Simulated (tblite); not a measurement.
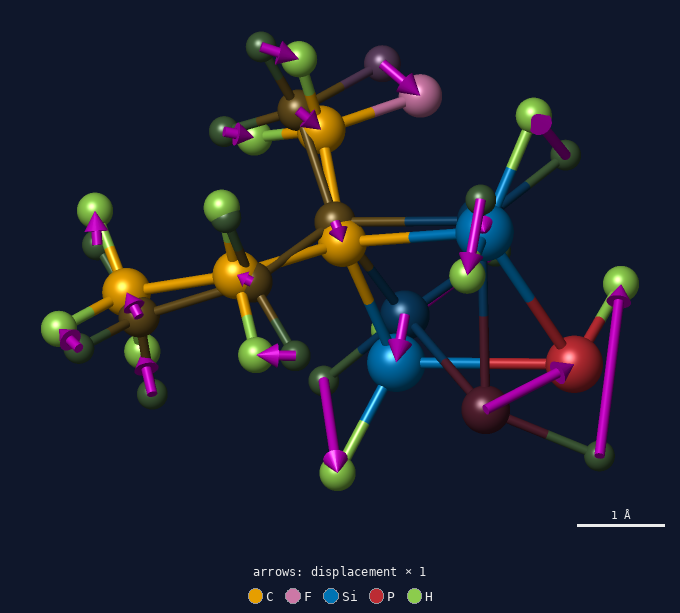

This is a relaxation of C4H12FPSi2. The starting structure is drawn faded, the final one solid; purple arrows show the displacements, at their true length. The two geometries are superimposed by the best rigid fit.

Style: ball-and-stick. Shown at a tilt.

The calculation used GFN2-xTB geometry optimisation, gas phase (tblite). 

### What did the optimiser do to the structure, and how much energy did it gain?

The atom that moves furthest after the best rigid fit is an H atom (2.35 Å). By element the largest moves are H 2.35 Å, P 1.29 Å, F 0.59 Å, Si 0.58 Å, C 0.35 Å. Some distances before and after: Si–Si 2.547 → 2.886 Å, C–Si 1.867 → 1.940 Å, C–Si 1.885 → 1.943 Å, H–P 1.438 → 1.381 Å. Bond angles that change, for instance: Si–P–H 116.3° → 95.2°, Si–P–H 114.5° → 95.0°, Si–C–Si 85.5° → 96.0°. Among other motions, torsion angles change about C–Si by about 55°, P–Si by about 50°, P–Si by about 50°. Over 143 geometry steps the energy falls by 92.5 kJ/mol.

Timing: a run of the GFN2-xTB geometry optimisation behind this (20 atoms in its input) needed 2.4 s on one thread of Arm Neoverse N1, with a peak memory of 0.18 GiB. The host was shared with other jobs.
